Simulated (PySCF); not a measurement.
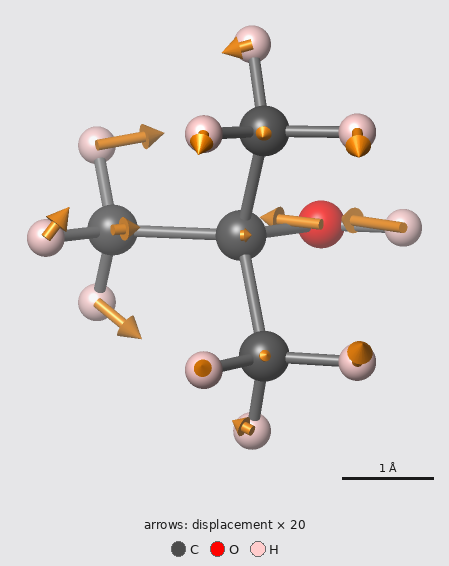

This is a relaxation of C4H10O. The starting structure is drawn; orange arrows show the displacements, 20 times their true length. The two geometries are superimposed by the best rigid fit.

Style: ball-and-stick. Shown at a tilt.

The start comes from MMFF94s.

Level of theory: PBE0-D3(BJ)/def2-SVP geometry optimisation, gas phase in PySCF. 

**Atoms of which element are displaced furthest, and by how much?**

Hydrogen: up to 0.056 Å, against 0.039 Å for oxygen.

**Describe the change and its energy.**

After 7 geometry steps the energy has fallen by 0.69 kcal/mol. Largest force component: 0.51 eV/Å at the start, 0.0061 eV/Å at the end. The largest move after the best rigid fit is that of an H atom, 0.056 Å. By element the largest moves are H 0.056 Å, O 0.039 Å, C 0.017 Å. Among the contacts that change: C–O 1.428 → 1.419 Å, H–O 0.973 → 0.963 Å, C–H 1.095 → 1.101 Å, C–C 1.527 → 1.522 Å. Bond angles that change, for instance: C–C–O 107.5° → 105.3°. The run took about 30 core-seconds on a shared host.
